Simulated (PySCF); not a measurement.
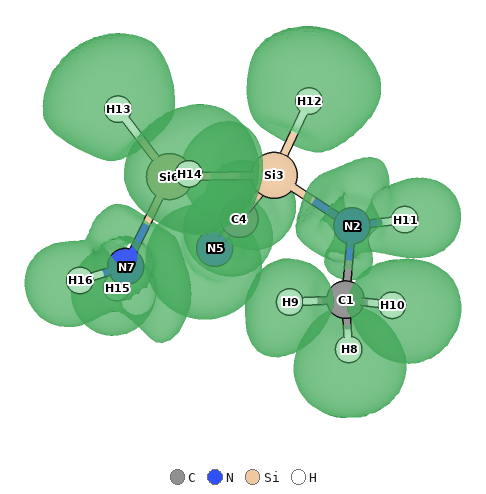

Figure. C₂H₉N₃Si₂. Isosurface of the electron localisation function at 0.75 (green), seen at an oblique angle. Only the valence region is drawn (cores and ρ < 0.01 e/Å³ removed).

Geometry: GFN2-xTB.

Computed with CAM-B3LYP/def2-SVPD, SCF density, gas phase in PySCF 2.14.0.

```yaml
atoms:
  - { symbol: C, position_ang: [-1.7740, -0.5204, -1.0375] }
  - { symbol: N, position_ang: [-1.7200, 0.4856, -0.0018] }
  - { symbol: Si, position_ang: [-0.3272, 0.8268, 0.9468] }
  - { symbol: C, position_ang: [-0.0500, -0.4632, 2.2955] }
  - { symbol: N, position_ang: [0.1712, -1.2978, 3.0521] }
  - { symbol: Si, position_ang: [1.5748, 0.8530, -0.3552] }
  - { symbol: N, position_ang: [2.0044, -0.7990, -0.6091] }
  - { symbol: H, position_ang: [-2.0571, -1.5045, -0.6478] }
  - { symbol: H, position_ang: [-0.7928, -0.6068, -1.5002] }
  - { symbol: H, position_ang: [-2.4986, -0.2312, -1.8017] }
  - { symbol: H, position_ang: [-2.6299, 0.6467, 0.4050] }
  - { symbol: H, position_ang: [-0.7190, 2.0189, 1.7086] }
  - { symbol: H, position_ang: [2.6227, 1.6745, 0.2818] }
  - { symbol: H, position_ang: [1.4094, 1.3793, -1.7146] }
  - { symbol: H, position_ang: [1.9904, -1.4375, 0.1710] }
  - { symbol: H, position_ang: [2.7882, -1.0153, -1.2043] }
```

**Describe the localisation domains.**

The surface consists of one region between bonded C–N atoms (shared pairs), one region between bonded C–Si atoms (shared pairs), one region between bonded Si–Si atoms (shared pairs), six regions around hydrogen nuclei, one lobe on N, pointing away from the bonds (lone pairs) and two joined regions spread over several atoms (H, N), in which their bonds and any lone pairs are merged. Profiles from the grid: C–N (1.15 Å): the ELF peaks at about 0.85 between the atoms: a multiple bond. Si–N (1.72 Å): the ELF peaks at about 0.90 between the atoms, as expected for a polar covalent bond.

Timing: the TDDFT CAM-B3LYP/def2-SVPD run behind this (16 atoms in its input) took 1.8 min of wall time on one thread of Arm Neoverse N1, with a peak memory of 0.99 GiB. The host was shared with other jobs.
